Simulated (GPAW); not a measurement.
## Magnetic state of 1 ML Cr on Ir(111), fcc site, 3 substrate layers from several starts

Does 1 ML Cr on Ir(111), fcc site, 3 substrate layers prefer parallel or opposed moments, or none?

Main program and level: GPAW 26.7.0; PBE; plane waves with GPAW's PAW setups, scalar-relativistic.

## (1) Starting point

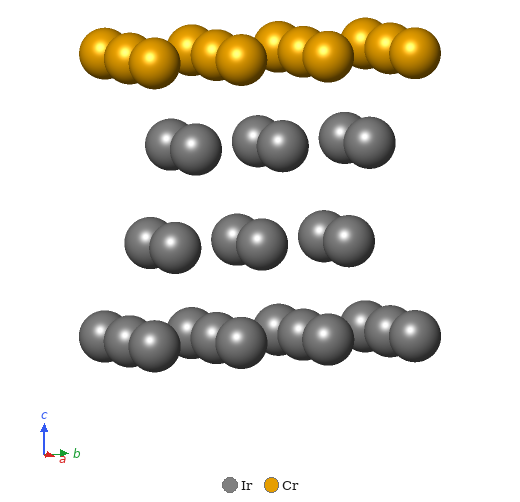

The starting structure, seen from the side, with the c axis up (iridium grey, chromium orange). 2×3×1 cells are drawn. Some periodic images of atoms are drawn too.

The cell holds 4 atoms: 3 Ir and 1 Cr. Its edges and angles: a = 2.709 Å, b = 2.709 Å, c = 20.544 Å, α = 90.0°, β = 90.0°, γ = 120.0°. pseudomorphic film on the substrate's lattice, hard-sphere layer spacings, unrelaxed, 14 A of vacuum. Vacuum lies along c.

As a file:

```cif
data_structure
_symmetry_space_group_name_H-M 'P 1'
_symmetry_Int_Tables_number 1
_cell_length_a 2.7091
_cell_length_b 2.7091
_cell_length_c 20.5439
_cell_angle_alpha 90.000
_cell_angle_beta 90.000
_cell_angle_gamma 120.000
_cell_volume 130.57
loop_
_atom_site_label
_atom_site_type_symbol
_atom_site_fract_x
_atom_site_fract_y
_atom_site_fract_z
_atom_site_occupancy
Ir1 Ir 0.00000 0.00000 0.34073 1
Ir2 Ir 0.66667 0.33333 0.44840 1
Ir3 Ir 0.33333 0.66667 0.55607 1
Cr4 Cr 0.00000 0.00000 0.65927 1
```

## (2) Run 1 (ferro +)

Parallel moments need no larger cell; this start tests for a ferromagnetic state only.

order1.py reads:

```python
import json
import numpy as np
from ase import Atoms
from ase.parallel import paropen, parprint
from gpaw import GPAW

atoms = Atoms(['Ir', 'Ir', 'Ir', 'Cr'],
    cell=[[2.709068, 0.0, 0.0],
         [-1.354534, 2.346121, 0.0],
         [0.0, 0.0, 20.543893]],
    scaled_positions=[[0.0, 0.0, 0.340734],
         [0.666667, 0.333333, 0.448403],
         [0.333333, 0.666667, 0.556072],
         [0.0, 0.0, 0.659266]],
    pbc=True,
    magmoms=[0.0, 0.0, 0.0, 2.5])
atoms.calc = GPAW(mode={'name': 'pw', 'ecut': 500},
    xc='PBE',
    kpts={'size': (14, 14, 1), 'gamma': True},
    occupations={'name': 'fermi-dirac', 'width': 0.05},
    convergence={'density': 1e-05, 'energy': 1e-05},
    maxiter=250,
    symmetry={'tolerance': 1e-4},
    txt='order1.txt')
e = atoms.get_potential_energy(force_consistent=True)
res = {'free_energy': e, 'energy_sigma0': atoms.get_potential_energy(), 'fermi_energy': atoms.calc.get_fermi_level()}
res['moments'] = atoms.get_magnetic_moments().tolist()
res['total'] = atoms.get_magnetic_moment()
parprint('site moments (muB):', np.round(res['moments'], 3))
parprint(f"total moment: {res['total']:.3f} muB")
parprint(f'free energy: {e:.6f} eV')
atoms.calc.write('order1.gpw')
with paropen('results.json', 'w') as f:
    json.dump(res, f)
```

Launch:

```
$ OMP_NUM_THREADS=1 mpirun -n 4 gpaw python order1.py > order1.log
```

Numbers of over 12 decimals in the logs are rounded to 6 here.

What it wrote:

```text
site moments (muB): [ 0.063 -0.024 -0.147  1.986]
total moment: 2.290 muB
free energy: -35.245918 eV

--- order1.txt ---
Input parameters:
  mode=PW(ecut=500),
  convergence={'density': 1e-05, 'energy': 1e-05},
  kpts=MonkhorstPack(size=(14, 14, 1), gamma=True),
  maxiter=250,
  occupations=Occupations(name='fermi-dirac', width=0.05),
  symmetry=Symmetry(tolerance=0.0001),
  xc=XC(name='PBE')

Diagonalizing LCAO Hamiltonian
Converting LCAO to pw mode

       Cr

        Ir

           Ir

       Ir

Atoms  # Å, Bohr magnetons
|   | symbol |         x |        y |         z |    initial magnetic moments |
|---|--------|-----------|----------|-----------|-----------------------------|
| 0 |     Ir |  0.000000 | 0.000000 |  7.000003 | ( 0.0000,  0.0000,  0.0000) |
| 1 |     Ir |  1.354535 | 0.782040 |  9.211943 | ( 0.0000,  0.0000,  0.0000) |
| 2 |     Ir | -0.000001 | 1.564081 | 11.423884 | ( 0.0000,  0.0000,  0.0000) |
| 3 |     Cr |  0.000000 | 0.000000 | 13.543890 | ( 0.0000,  0.0000,  2.5000) |

Unit cell  # Å
| periodic |         x |        y |         z |   lengths |     angles |
|----------|-----------|----------|-----------|-----------|------------|
|      yes |  2.709068 | 0.000000 |  0.000000 |  2.709068 |  90.000000 |
|      yes | -1.354534 | 2.346121 |  0.000000 |  2.709067 |  90.000000 |
|      yes |  0.000000 | 0.000000 | 20.543893 | 20.543893 | 120.000007 |

Number of symmetries: 6

BZ-sampling:
  Number of BZ points: 196
  Number of IBZ points: 24

  Monkhorst-Pack size: [14, 14, 1]
  Monkhorst-Pack shift: [0.035714, 0.035714, 0.0]

K-points  # in reciprocal-cell coordinates
|     |                                coordinates |     weight |
|-----|--------------------------------------------|------------|
|   0 | (  0.00000000,   0.00000000,   0.00000000) | 0.00510204 |
|   1 | (  0.07142857,   0.00000000,   0.00000000) | 0.03061224 |
|   2 | (  0.14285714,  -0.07142857,   0.00000000) | 0.03061224 |
|   3 | (  0.14285714,   0.00000000,   0.00000000) | 0.03061224 |
|   4 | (  0.21428571,  -0.07142857,   0.00000000) | 0.06122449 |
|   5 | (  0.21428571,   0.00000000,   0.00000000) | 0.03061224 |
|   6 | (  0.28571429,  -0.14285714,   0.00000000) | 0.03061224 |
|   7 | (  0.28571429,  -0.07142857,   0.00000000) | 0.06122449 |
|   8 | (  0.28571429,   0.00000000,   0.00000000) | 0.03061224 |
|   9 | (  0.35714286,  -0.14285714,   0.00000000) | 0.06122449 |
| ... |                                            |            |
|  23 | (  0.50000000,   0.50000000,   0.00000000) | 0.01530612 |

Plane wave coefficients: 3377
Cutoff: 500.0 eV

Spin-components: 2 (collinear spins)
Bands:           37
Projectors:      24
Spin-degeneracy: 1
Datatype:        complex128

Parallelization:
  kpt:    4
  domain: 1
  band:   1

Density:
  Valence electrons: 51.0
  Components: 2
  Grid points: [ 14  14 108]
  Charge: 0.0  # |e|

Potential:
  Grid points: [ 14  14 108]

species:
  Ir:
    name:    Iridium
    Z:       77.0
    valence: 15
    core:    62
    charge:  0.0  # [|e|]
    compensation charges:
      type: gauss
      rc: 0.40  # [Å]
      lmax: 2
    cutoffs:
      filter: 2.40  # [Å]
      core: 2.36  # [Å]
    projectors
    | kind |    occ | energy [eV] | rcut [Å] |
    |------|--------|-------------|----------|
    |   6s |  2.000 |      -6.307 |    1.296 |
    |   5p |  6.000 |     -54.741 |    1.328 |
    |   6p |  0.000 |      -1.224 |    1.328 |
    |   5d |  7.000 |      -7.169 |    1.286 |
    |    s |        |      20.905 |    1.296 |
    |    d |        |      20.043 |    1.286 |

    Using partial waves for Ir as LCAO basis

  Cr:
    name:    Chromium
    Z:       24.0
    valence: 6
    core:    18
    charge:  0.0  # [|e|]
    compensation charges:
      type: gauss
      rc: 0.35  # [Å]
      lmax: 2
    cutoffs:
      filter: 2.14  # [Å]
      core: 3.04  # [Å]
    projectors
    | kind |    occ | energy [eV] | rcut [Å] |
    |------|--------|-------------|----------|
    |   4s |  1.000 |      -4.007 |    1.164 |
    |   4p |  0.000 |      -0.989 |    1.217 |
    |   3d |  5.000 |      -2.913 |    1.111 |
    |    s |        |      23.205 |    1.164 |
    |    p |        |      26.223 |    1.217 |
    |    d |        |      24.299 |    1.111 |

    Using partial waves for Cr as LCAO basis

Reference energy: -1482036.925456  # eV

eigensolver:
  PPCG
  Converge bands: occupied
  niter=2

density mixing:
  MSR1-Mixer
  Pratt-step length: 0.05
  Maximum mixing coefficient: 0.75
  Old densities: 10
  SVD Regularization: 0.005
  Good broyden scale: 1.0
  Trust region scale: 1.0
  Backstep threshold: 4.0
  History deletion threshold: 6.0
  Fourier metric: weight=20.0, sigma=0.015

occupation numbers:
  Fermi-Dirac:
    width: 0.0500  # eV

poisson solver:
  ecut: 4000.0  # eV

xc functional:
  name: PBE with 2 nearest neighbor stencil

convergence criteria:
- Maximum integral of absolute [dens]ity change: 1e-05 electrons / valence electron
- Maximum [total energy] change in last 3 cyles: 1e-05 eV / valence electron
- Maximum integral of absolute [eigenst]ate change: 4e-08 eV^2 / valence electron
maximum number of iterations: 250

SCF iterations
|iter     |      energy | eigst |  dens |  magmom |
|---------|-------------|-------|-------|---------|
|iter:   1|       0s |  -49.006303 | +0.25 |       |  +2.4834|
|iter:   2|       2s | -127.337468 | +0.28 | -0.60 |  +2.3868|
|iter:   3|       5s |  -45.691744 | -0.05 | -0.43 |  +2.3852|
|iter:   4|       7s |  -35.629624 | -0.07 | -0.69 |  +2.3836|
|iter:   5|       9s |  -37.251799 | -1.28 | -1.16 |  +2.3732|
|iter:   6|      12s |  -35.953298 | -1.79 | -0.93 |  +2.3338|
|iter:   7|      14s |  -35.821307 | -2.10 | -1.17 |  +2.2688|
|iter:   8|      17s |  -36.747689 | -2.16 | -1.20 |  +2.2212|
|iter:   9|      19s |  -36.045268 | -1.55 | -1.05 |  +2.1692|
|iter:  10|      21s |  -35.219383 | -2.32 | -1.13 |  +2.1619|
[... 21 iterations left out ...]
|iter:  32|      75s |  -35.223084 | -4.14 | -2.48 |  +2.3365|
|iter:  33|      77s |  -35.222965 | -4.94 | -3.17 |  +2.3063|
|iter:  34|      80s |  -35.223032c| -5.97 | -3.57 |  +2.3077|
|iter:  35|      82s |  -35.222901c| -5.83 | -3.59 |  +2.2922|
|iter:  36|      84s |  -35.222926c| -6.37 | -3.83 |  +2.2957|
|iter:  37|      87s |  -35.222907c| -6.83 | -4.16 |  +2.2930|
|iter:  38|      89s |  -35.222899c| -7.25 | -4.53 |  +2.2905|
|iter:  39|      90s |  -35.222886c| -7.55c| -4.37 |  +2.2902|
|iter:  40|      91s |  -35.222886c| -7.52c| -4.55 |  +2.2901|
|iter:  41|      92s |  -35.222888c| -8.07c| -5.00c|  +2.2903|

Converged in 41 steps
Energy contributions relative to reference atoms: (reference = -1482036.925456)

Energy contributions:
  Kinetic:          -3.936276
  Coulomb:          -0.754933
  Zero:             -0.518772
  External:          0.000000
  Xc:              -29.989877
  Entropy:          -0.046059
  Spinorbit:         0.000000
  ----------------------------
  Free energy:     -35.245918
  Extrapolated:    -35.222888

dipole moment: (-8.215313, -14.226960, 0.086573)  # |e|*Ang

Total magnetic moment: (0.000000, 0.000000, 2.290348)

Local magnetic moments
|        x |        y |         z |
|----------|----------|-----------|
| 0.000000 | 0.000000 |  0.062711 |  # Ir   0
| 0.000000 | 0.000000 | -0.024441 |  # Ir   1
| 0.000000 | 0.000000 | -0.147489 |  # Ir   2
| 0.000000 | 0.000000 |  1.986281 |  # Cr   3

Fermi level: 3.060
Eigenvalues  # (at kpt = [0.000, 0.000, 0.000])
| band index |      eig [eV] | occ [0-1] |      eig [eV] | occ [0-1] |
|------------|---------------|-----------|---------------|-----------|
|          0 |       -46.892 |     1.000 |       -46.935 |     1.000 |
|        ... |               |           |               |           |
|         20 |         0.105 |     1.000 |         0.123 |     1.000 |
|         21 |         1.208 |     1.000 |         1.803 |     1.000 |
|         22 |         1.545 |     1.000 |         1.803 |     1.000 |
|         23 |         1.545 |     1.000 |         2.170 |     1.000 |
|         24 |         2.071 |     1.000 |         2.401 |     1.000 |
|         25 |         2.168 |     1.000 |         2.401 |     1.000 |
|         26 |         2.168 |     1.000 |         3.048 |     0.561 |
|         27 |         2.562 |     1.000 |         3.473 |     0.000 |
|         28 |         2.562 |     1.000 |         3.544 |     0.000 |
|         29 |         3.105 |     0.289 |         3.544 |     0.000 |
|         30 |         3.242 |     0.026 |         4.062 |     0.000 |
|         31 |         3.242 |     0.025 |         4.063 |     0.000 |
|         32 |         3.916 |     0.000 |         5.410 |     0.000 |
|         33 |         3.916 |     0.000 |         5.410 |     0.000 |
|         34 |         7.281 |     0.000 |         7.615 |     0.000 |
|         35 |         8.051 |     0.000 |         8.140 |     0.000 |
|         36 |         9.320 |     0.000 |         9.494 |     0.000 |

No gap
No difference between direct/indirect transitions
```

Wall time 99 s (4 MPI ranks of Arm Neoverse V1, shared host); peak memory 0.94 GiB; 6.6 min of CPU time.

Spin moment in the augmentation sphere by atom:

```csv
atom,spin moment in the augmentation sphere (μB)
Ir1,0.06
Ir2,-0.02
Ir3,-0.15
Cr4,1.99
```

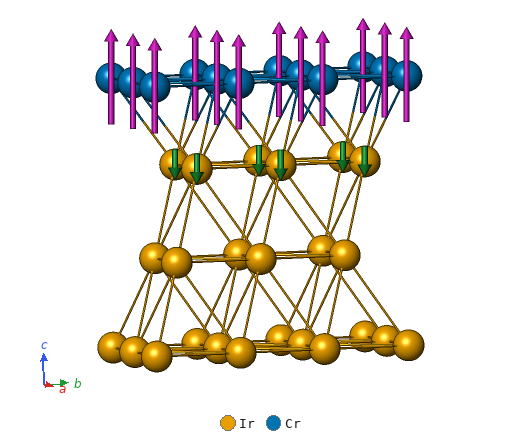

Spin moment in the augmentation sphere as arrows, the longest 1.99 μB. Up and down stand for the sign. Arrows give size and sign along the axis of quantisation, drawn up and down the page. Each arrow also spans its atom, so small moments look longer than they are. The two directions have two colours. 2×3×1 cells are drawn. Some periodic images of atoms are drawn too.

Read from the output:

- magnetization: 2.290 μB
- final state: ferromagnetic

After 41 cycles the largest moment stands at 1.99 μB.

[end of part 1 of 2]

[Logs and program files are shortened in this print: banners, set-up blocks, solver, clock and traceback lines can be left out without a mark of their own.]

[Logs are printed without paths, hosts, clocks, repeated set-up lines and the standing remarks that a program may print on its own settings, such as how far it seeks lower states.]

[Hosts, paths, dates, database ids (printed as entryN), source tags and the programs' standing remarks are cut or masked in the printed files.]

[Where a cell is said to come from a database of computed structures, the database is the Materials Project.]
